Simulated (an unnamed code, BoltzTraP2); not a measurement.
# KNaBr2 (invented, alpha-NaFeO2 type): deformation potentials from strained cells

Wanted: volume and shear deformation potentials of KNaBr2 (invented, alpha-NaFeO2 type), with elastic constants from the same runs. The cell was relaxed beforehand at this level; its volume lies 3.9 % under that of the starting entry.

Main program and level: unnamed code; DFT PBEsol, scalar-relativistic, plane waves, PAW.

## (1) The structure

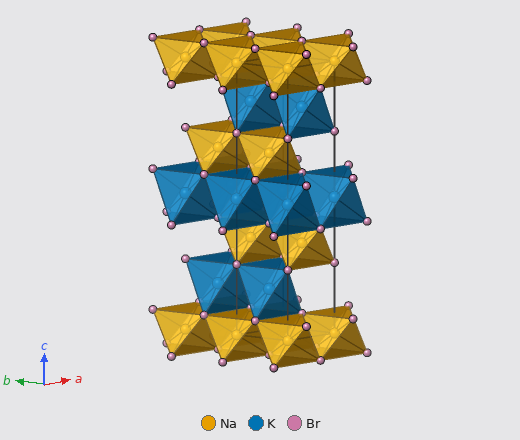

The starting structure, seen from a free direction (sodium orange, potassium blue, bromine pink). 1×2×1 cells are drawn. This picture shows the conventional cell, with its axes. Some periodic images of atoms are drawn too.

## (2) Tighter thresholds

The runs that follow take small differences, which need a base closer to rest than an ordinary relaxation gives.

The input, input.yaml:

```yaml
crystal:
  lattice:
    - [2.1984480269, 1.2692747256, 7.2436820215]
    - [-2.1984480269, 1.2692747256, 7.2436820215]
    - [0.0, -2.5385489548, 7.2436821085]
  atoms:
    - { symbol: Na, position: [1.0, 0.0, 0.0] }
    - { symbol: K, position: [0.5, 0.5, 0.5] }
    - { symbol: Br, position: [0.2584765113, 0.2584765113, 0.2584765113] }
    - { symbol: Br, position: [0.7415234887, 0.7415234887, 0.7415234887] }
kpoints:
  mp_grid: { grid: [6, 6, 6] }
hamiltonian:
  xc: pbesol
scf:
  occupations: { method: fixed }
output:
  forces: true
  stress: true
  eigenvalues: true
relax:
  adjacent_minimum: "off"
  f_tol: 0.001
  max_steps: 60
  cell: { stress_tol: 0.01 }
```

On the command line:

```sh
$ dft run input.yaml --threads 2 --pin off --max-ram 5120MiB --backend cpu --events-out ev --progress --plain --runs-dir out
```

Numbers of over 12 decimals in the logs are rounded to 6 here.

What it wrote:

```text
[...]
cell:  # Å, volume = 121.3177 Å³
    - [2.197148, 1.268524, 7.254623]
    - [-2.197148, 1.268524, 7.254623]
    - [0, -2.537048, 7.254623]
  atoms:
    - { symbol: Na, position: [1.0, 0.0, 0.0] }
    - { symbol: K, position: [0.5, 0.5, 0.500000] }
    - { symbol: Br, position: [0.258476, 0.258476, 0.258476] }
    - { symbol: Br, position: [0.741524, 0.741524, 0.741524] }
[key lines of the parts left out:]
SCF converged after 7 iterations
Free energy (F): -8471.406646 eV
Fermi energy:    1.398934 eV
P = ⅓ Tr σ = -0.0014 GPa (-0.014 kbar)
```

Wall time 10 s (2 threads of Arm Neoverse V2, shared host); peak memory 0.4 GiB; 20 s of CPU time.

Relaxation path:

| step | energy less that of the first step (eV) | largest force component (eV/Å) | pressure (GPa) | volume (Å³) |
| --- | --- | --- | --- | --- |
| 1 | 0.0000 | 0.0007 | 0.01 | 121.28 |
| 2 | 0.0000 | 0.0003 | 0.00 | 121.30 |
| 3 | 0.0000 | 0.0002 | 0.00 | 121.32 |
| 4* | 0.0000 | 0.0002 | 0.00 | 121.32 |

Relaxation steps marked * repeat the geometry before them on a plane-wave basis chosen anew for their cell, so energy and pressure can jump there.

Forces are held to the 12 operations that the run works with; a distortion that breaks them can't arise in this run.

| conventional cell, symmetrised | before | after | change |
| --- | --- | --- | --- |
| a (Å) | 4.397 | 4.394 | -0.1 % |
| b (Å) | 4.397 | 4.394 | -0.1 % |
| c (Å) | 21.731 | 21.764 | +0.2 % |
| volume (Å³/atom) | 30.32 | 30.33 | +0.0 % |

Numbers from this step:

* free energy: -8471.4066 eV
* pressure: -0.001435 GPa
* energy per atom: -2117.8517 eV
* volume per atom: 30.33 Å³
* VBM k: 0, 0, 0
* CBM k: 0, 0, 0
* gap on the ground-state mesh: 4.150 eV
* direct gap on the ground-state mesh: 4.150 eV

## (3) Effective masses

Central differences along 13 directions give the curvature at each extremum. Two step lengths are used, which the caption names.

The input, input.yaml:

```yaml
crystal:
  lattice:
    - [2.1971482034, 1.2685242724, 7.254622888]
    - [-2.1971482034, 1.2685242724, 7.254622888]
    - [0.0, -2.5370480476, 7.2546229749]
  atoms:
    - { symbol: Na, position: [1.0, 0.0, 0.0] }
    - { symbol: K, position: [0.5, 0.5, 0.5] }
    - { symbol: Br, position: [0.2584764941, 0.2584764941, 0.2584764941] }
    - { symbol: Br, position: [0.7415235059, 0.7415235059, 0.7415235059] }
kpoints:
  mp_grid: { grid: [6, 6, 6] }
hamiltonian:
  xc: pbesol
scf:
  occupations: { method: gaussian, width: 0.01 }
  n_extra_bands: 10
output:
  eigenvalues: true
  eigenstates:
    kpoints:
      - [0.0, 0.0, 0.0]
      - [0.002797496, -0.002797496, 0.0]
      - [0.001615135, 0.001615135, -0.00323027]
      - [0.009236873, 0.009236873, 0.009236873]
      - [0.003120201, -0.000836055, -0.002284146]
      - [0.000836055, -0.003120201, 0.002284146]
      - [0.008509584, 0.004553327, 0.006531455]
      - [-0.004553327, -0.008509584, -0.006531455]
      [... 98 more points cut here ...]
checkpoint:
  read: start.run
  write: ck
  compress: false
  write_wavefunctions: false
  write_every: 100000
```

What it wrote:

```text
Warning: checkpoint.read: basis.xc_grid differs: saved 2, current 1 (points along each axis for each point of the dense box; where the key is left out runs that use forces, runs that use the stress, dielectric runs by a finite field, finite-displacement phonons, runs of phonons.displacement_patterns under a GGA or a meta-GGA, phonons by method: dfpt, dielectric runs by the response, runs on support functions, runs on [...]
[...]
--- Band table (eV; the first three rows and the last of 32) ---
  k-point 0: bands = [... 12 lower, 1.0510, 1.3826, 1.3826, 1.3989, 5.5489, 7.6095, 8.8337, 9.4860, ... 6 higher]
  k-point 1: bands = [... 12 lower, 0.9324, 0.9906, 1.3062, 1.3116, 6.2788, 8.0339, 8.9043, 9.3769, ... 6 higher]
  k-point 2: bands = [... 12 lower, 0.4680, 0.8635, 1.0992, 1.1915, 7.5397, 7.9837, 9.0388, 9.4886, ... 6 higher]
  k-point 31: bands = [... 12 lower, 1.1991, 1.1991, 1.2230, 1.2230, 6.8828, 6.9857, 8.2741, 9.6652, ... 6 higher]
[key lines of the parts left out:]
SCF converged after 3 iterations
Free energy (F): -8471.406714 eV
Fermi energy:    3.473920 eV
```

Wall time 8.5 s (2 threads); peak memory 0.41 GiB.

This step gave:

```
free energy                     : -8471.4067 eV
gap                             : 4.150 eV
least direct gap at the extrema : 4.150 eV
```

Principal masses from central differences at 0.008 and 0.03 1/Å; none where several bands meet, where no mass tensor could be fitted or where the gap at the point is too small for a parabola; none for the valence maximum, since another band lies close below it and the curvature changes within a few kT or between the two step lengths. Band extrema:

| band | point | k1 | k2 | k3 | valleys in the zone | degeneracy | E - E_VBM (eV) | direct gap there (eV) | m1 (m_e) | m2 (m_e) | m3 (m_e) | DOS mass of one valley (m_e) | conductivity mass (m_e) | non-parabolicity (1/eV) |
| --- | --- | --- | --- | --- | --- | --- | --- | --- | --- | --- | --- | --- | --- | --- |
| conduction | Γ | 0 | 0 | 0 | 1 | 1 | 4.15 | 4.15 | 0.336 | 0.337 | 0.339 | 0.337 | 0.337 | - |
| valence | Γ | 0 | 0 | 0 | 1 | 1 | 0 | 4.15 | - | - | - | - | - | - |

The refined gap is 4.150 eV, within a few meV of the value on the ground-state mesh.

## (4) Strained cell: uniform, +0.5 %

Uniform scaling of the cell gives the volume potentials and the stiffness against it.

The cell differs from the one that the last finished run ended in (a 7.685 → 7.724 Å, b 7.685 → 7.724 Å, c 7.685 → 7.724 Å).

The input, input.yaml:

```yaml
crystal:
  lattice:
    - [2.2081339444, 1.2748668938, 7.2908960024]
    - [-2.2081339444, 1.2748668938, 7.2908960024]
    - [0.0, -2.5497332878, 7.2908960898]
  atoms:
    - { symbol: Na, position: [1.0, 0.0, 0.0] }
    - { symbol: K, position: [0.5, 0.5, 0.5] }
    - { symbol: Br, position: [0.2584764941, 0.2584764941, 0.2584764941] }
    - { symbol: Br, position: [0.7415235059, 0.7415235059, 0.7415235059] }
kpoints:
  mp_grid: { grid: [6, 6, 6] }
hamiltonian:
  xc: pbesol
scf:
  occupations: { method: gaussian, width: 0.01 }
  n_extra_bands: 7
output:
  forces: true
  stress: true
  eigenvalues: true
  eigenstates: { kpoints: [[0.0, 0.0, 0.0], [0.0, 0.0, 0.0]] }
  write_potential: true
  volumetric_format: npy
relax:
  adjacent_minimum: "off"
  f_tol: 0.002
  max_steps: 30
```

What it wrote:

```text
[...]
--- Relaxed structure (2 steps of the walk, 2 accepted, 0 SCFs on fresh bases) ---
  F+E_penalty+E_count = -8471.40511844 eV   max|allowed force component| = 8.238e-4 eV/Å
  atoms:
    - { symbol: Na, position: [1.0, 5.551115123125783e-17, -5.551115123125783e-17] }
    - { symbol: K, position: [0.5, 0.5, 0.5] }
    - { symbol: Br, position: [0.258414, 0.258414, 0.258414] }
    - { symbol: Br, position: [0.741586, 0.741586, 0.741586] }
[key lines of the parts left out:]
SCF converged after 4 iterations
Free energy (F): -8471.405118 eV
Fermi energy:    3.343118 eV
P = ⅓ Tr σ = -0.2633 GPa (-2.633 kbar)
```

It took 6.1 s on 2 threads; peak memory 0.4 GiB; 12 s of CPU time.

No atom moved by 0.005 Å in the relaxation.

From the run's Fermi level; bands 1 to 16 are filled. Levels at the listed points:

| k1 | k2 | k3 | band 14 (eV) | band 15 (eV) | band 16 (eV) | band 17 (eV) | band 18 (eV) | band 19 (eV) |
| --- | --- | --- | --- | --- | --- | --- | --- | --- |
| 0 | 0 | 0 | -2.071 | -2.071 | -2.056 | 2.056 | 4.135 | 5.368 |
| 0 | 0 | 0 | -2.071 | -2.071 | -2.056 | 2.056 | 4.135 | 5.368 |

The pressure is -0.26 GPa.

## (5) Strained cell: uniform, -0.5 %

The same strain reversed: the difference of the two runs gives the linear term.

The cell differs from the one that the last finished run ended in (a 7.724 → 7.647 Å, b 7.724 → 7.647 Å, c 7.724 → 7.647 Å).

input.yaml, as its differences from that of step 4:

```diff
@@ -2,5 +2,5 @@
   lattice:
-    - [2.2081339444, 1.2748668938, 7.2908960024]
-    - [-2.2081339444, 1.2748668938, 7.2908960024]
-    - [0.0, -2.5497332878, 7.2908960898]
+    - [2.1861624623, 1.262181651, 7.2183497735]
+    - [-2.1861624623, 1.262181651, 7.2183497735]
+    - [0.0, -2.5243628073, 7.21834986]
   atoms:
```

What it wrote:

```text
[...]
Crystal: 4 atoms, lattice volume = 119.507 Å³
Basis set: ecut = 420 eV, 2353 PW (Γ), FFT grids on a1−a2, a2, −a2+a3, exchange–correlation on 60×108×60 points (8 copies of the dense FFT grid, shifted against one another)
Bands: 23, of which v1, the nominal top of the filled ones, is band 16 counted from 1 (15 counted from 0)
Symmetry: 12 space group operations
[...]
--- Relaxed structure (2 steps of the walk, 2 accepted, 0 SCFs on fresh bases) ---
  F+E_penalty+E_count = -8471.40508976 eV   max|allowed force component| = 5.337e-4 eV/Å
  atoms:
    - { symbol: Na, position: [1.0, 5.551115123125783e-17, -5.551115123125783e-17] }
    - { symbol: K, position: [0.5, 0.5, 0.5] }
    - { symbol: Br, position: [0.258549, 0.258549, 0.258549] }
    - { symbol: Br, position: [0.741451, 0.741451, 0.741451] }
[key lines of the parts left out:]
SCF converged after 4 iterations
Free energy (F): -8471.405090 eV
Fermi energy:    3.608149 eV
P = ⅓ Tr σ = 0.2813 GPa (2.813 kbar)
```

Wall time 5.7 s (2 threads); peak memory 0.4 GiB; 11 s of CPU time.

Hardly anything moved in the relaxation; the energy changed by under 0.2 meV an atom.

From the run's Fermi level; bands 1 to 16 are filled. Levels at the listed points:

| k1 | k2 | k3 | band 14 (eV) | band 15 (eV) | band 16 (eV) | band 17 (eV) | band 18 (eV) | band 19 (eV) |
| --- | --- | --- | --- | --- | --- | --- | --- | --- |
| 0 | 0 | 0 | -2.112 | -2.112 | -2.094 | 2.094 | 4.135 | 5.349 |
| 0 | 0 | 0 | -2.112 | -2.112 | -2.094 | 2.094 | 4.135 | 5.349 |

The pressure is 0.28 GPa.

## (6) Strained cell: along x, +0.5 %

A stretch along x gives the potentials and stresses for that axis.

The cell differs from the one that the last finished run ended in (a 7.647 → 7.689 Å, b 7.647 → 7.689 Å, c 7.647 → 7.685 Å).

input.yaml, as its differences from that of step 5:

```diff
@@ -2,5 +2,5 @@
   lattice:
-    - [2.1861624623, 1.262181651, 7.2183497735]
-    - [-2.1861624623, 1.262181651, 7.2183497735]
-    - [0.0, -2.5243628073, 7.21834986]
+    - [2.2081339444, 1.2685242724, 7.254622888]
+    - [-2.2081339444, 1.2685242724, 7.254622888]
+    - [0.0, -2.5370480476, 7.2546229749]
   atoms:
```

What it wrote:

```text
[...]
Crystal: 4 atoms, lattice volume = 121.924 Å³
Basis set: ecut = 420 eV, 2429 PW (Γ), FFT grids on a1−a2, a2, −a2+a3, exchange–correlation on 60×108×60 points (8 copies of the dense FFT grid, shifted against one another)
Bands: 23, of which v1, the nominal top of the filled ones, is band 16 counted from 1 (15 counted from 0)
Symmetry: 4 space group operations
[...]
--- Relaxed structure (2 steps of the walk, 2 accepted, 0 SCFs on fresh bases) ---
  F+E_penalty+E_count = -8471.40637053 eV   max|allowed force component| = 1.782e-3 eV/Å
  atoms:
    - { symbol: Na, position: [1.000000, -1.1102230246251565e-16, -5.551115123125783e-17] }
    - { symbol: K, position: [0.500000, 0.500000, 0.5] }
    - { symbol: Br, position: [0.258342, 0.258342, 0.258706] }
    - { symbol: Br, position: [0.741658, 0.741658, 0.741294] }
[key lines of the parts left out:]
SCF converged after 3 iterations
Free energy (F): -8471.406371 eV
Fermi energy:    3.432653 eV
P = ⅓ Tr σ = -0.0892 GPa (-0.892 kbar)
```

Wall time 12 s (2 threads); peak memory 0.46 GiB; 23 s of CPU time.

Hardly anything moved in the relaxation; the energy changed by under 0.2 meV an atom.

From the run's Fermi level; bands 1 to 16 are filled. Levels at the listed points:

| k1 | k2 | k3 | band 14 (eV) | band 15 (eV) | band 16 (eV) | band 17 (eV) | band 18 (eV) | band 19 (eV) |
| --- | --- | --- | --- | --- | --- | --- | --- | --- |
| 0 | 0 | 0 | -2.095 | -2.086 | -2.066 | 2.066 | 4.13 | 5.373 |
| 0 | 0 | 0 | -2.095 | -2.086 | -2.066 | 2.066 | 4.13 | 5.373 |

## (7) Strained cell: along x, -0.5 %

The opposite sign, so that central differences cancel the even orders.

The cell differs from the one that the last finished run ended in (γ 33.4 → 33.1°; other edges change by under 0.2 %).

input.yaml, as its differences from that of step 6:

```diff
@@ -2,4 +2,4 @@
   lattice:
-    - [2.2081339444, 1.2685242724, 7.254622888]
-    - [-2.2081339444, 1.2685242724, 7.254622888]
+    - [2.1861624623, 1.2685242724, 7.254622888]
+    - [-2.1861624623, 1.2685242724, 7.254622888]
     - [0.0, -2.5370480476, 7.2546229749]
```

What it wrote:

```text
[...]
Crystal: 4 atoms, lattice volume = 120.711 Å³
Basis set: ecut = 420 eV, 2393 PW (Γ), FFT grids on a1−a2, a2, −a2+a3, exchange–correlation on 60×108×60 points (8 copies of the dense FFT grid, shifted against one another)
Bands: 23, of which v1, the nominal top of the filled ones, is band 16 counted from 1 (15 counted from 0)
Symmetry: 4 space group operations
[...]
--- Relaxed structure (2 steps of the walk, 2 accepted, 0 SCFs on fresh bases) ---
  F+E_penalty+E_count = -8471.40637230 eV   max|allowed force component| = 1.758e-3 eV/Å
  atoms:
    - { symbol: Na, position: [1.000000, -1.1102230246251565e-16, 0.0] }
    - { symbol: K, position: [0.500000, 0.500000, 0.5] }
    - { symbol: Br, position: [0.258617, 0.258617, 0.258254] }
    - { symbol: Br, position: [0.741383, 0.741383, 0.741746] }
[key lines of the parts left out:]
SCF converged after 4 iterations
Free energy (F): -8471.406372 eV
Fermi energy:    3.516512 eV
P = ⅓ Tr σ = 0.0892 GPa (0.892 kbar)
```

It took 12 s on 2 threads; peak memory 0.46 GiB; 23 s of CPU time.

No atom moved by 0.005 Å in the relaxation.

From the run's Fermi level; bands 1 to 16 are filled. Levels at the listed points:

| k1 | k2 | k3 | band 14 (eV) | band 15 (eV) | band 16 (eV) | band 17 (eV) | band 18 (eV) | band 19 (eV) |
| --- | --- | --- | --- | --- | --- | --- | --- | --- |
| 0 | 0 | 0 | -2.099 | -2.089 | -2.083 | 2.083 | 4.14 | 5.346 |
| 0 | 0 | 0 | -2.099 | -2.089 | -2.083 | 2.083 | 4.14 | 5.346 |

(Part 1 of 2 ends here.)

[Launcher and loader lines and one remark on files are left out of these logs.]

[Logs are printed without paths, hosts, clocks, repeated set-up lines and the standing remarks that a program may print on its own settings, such as how far it seeks lower states.]

[Hosts, paths, dates, database ids (printed as entryN), source tags and the programs' standing remarks are cut or masked in the printed files.]
